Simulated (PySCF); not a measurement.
## Electronic structure of BH₉O₄Si₃ in real space

```csv
atom,x (Å),y (Å),z (Å)
O,2.3673,-0.2476,1.8763
B,1.5145,-0.3288,0.8234
O,0.9121,-1.5296,0.5443
Si,-0.0764,-2.1818,-0.6246
O,1.3044,0.7979,0.0908
Si,0.4336,1.6484,-1.0204
O,-1.1595,1.6823,-0.5962
Si,-2.3340,1.0796,0.4066
H,2.4496,-1.0993,2.3161
H,0.7541,-2.8468,-1.6688
H,-0.9079,-1.1202,-1.2685
H,-0.9657,-3.1780,0.0323
H,0.9523,3.0376,-1.0320
H,0.5678,1.0038,-2.3557
H,-1.7456,0.0596,1.3296
H,-2.9176,2.1898,1.2123
H,-3.4050,0.4393,-0.4096
```

Geometry: PBE0-D3(BJ)/def2-SVP.

The calculation used PBE0/pcSseg-1, SCF density, gas phase, non-relativistic in PySCF.

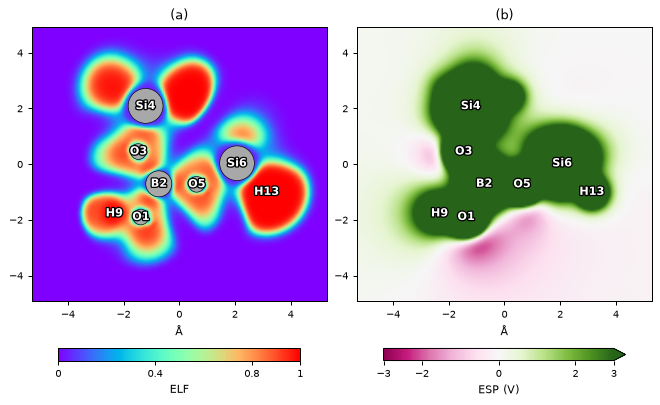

Figure 1. (a) electron localisation function; (b) molecular electrostatic potential on the plane of atoms B2, O1 and H9. Grey discs cover the atomic cores in the ELF map.

> Describe what can be read from this map.

Atoms in the plane: O, B, Si and H.
B–O (1.36 Å): the ELF peaks at about 0.90 between the atoms (a short, strongly polar bond).
Si–O (1.65 Å): the ELF peaks at about 0.85 between the atoms (a polar covalent bond).
O–H (0.96 Å): the ELF climbs to about 1 towards the hydrogen, as it does in any bond to H: a covalent bond by its length.
Si–H (1.48 Å): the ELF climbs to about 1 towards the hydrogen.
The ELF also peaks beside O1 and O3, away from the bonds: lone-pair regions.
In this plane, outside the dense part of the molecule, the potential is most negative (−2.0 V) near O1.

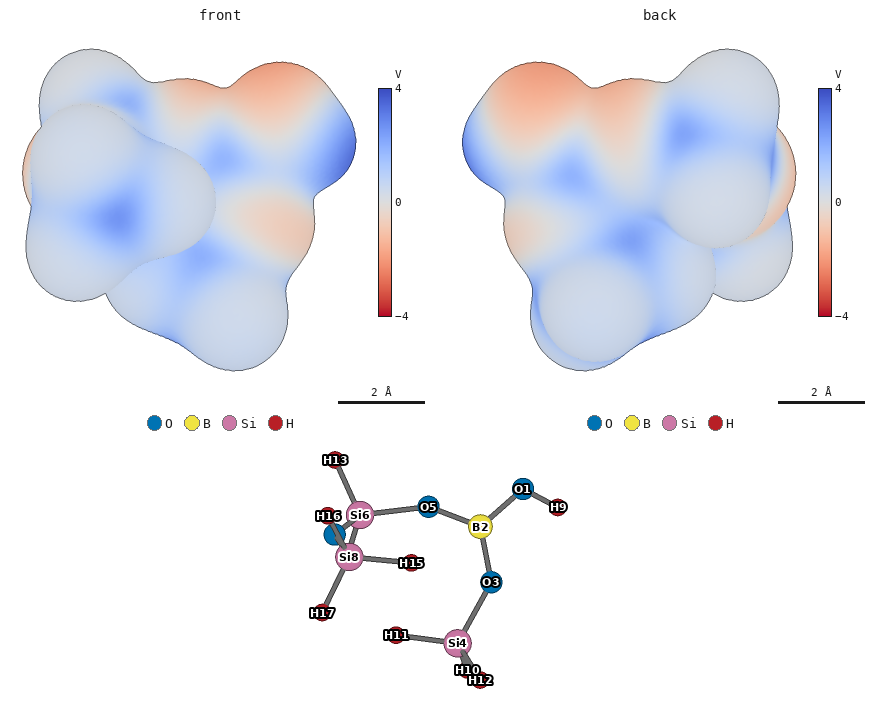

Figure 2. The electrostatic potential painted on the density surface at 0.004 e/bohr³, seen from the front and from behind; red is negative and blue positive. The bare structure is drawn below in the same view.

> Where is the surface potential most negative and most positive?

The most negative region (about −1.8 V) lies over O1, the most positive (about +3.0 V) over H9. O1 is a likely acceptor of a hydrogen bond.

> What dipole moment does the calculation give?

Its dipole moment is 1.94 D.

Cost: the PBE0/pcSseg-1 NMR shielding run behind this (17 atoms in its input) took 30 s of wall time on one thread of AMD EPYC 9R45, with a peak memory of 1.2 GiB. The host was shared, so the time is rough.
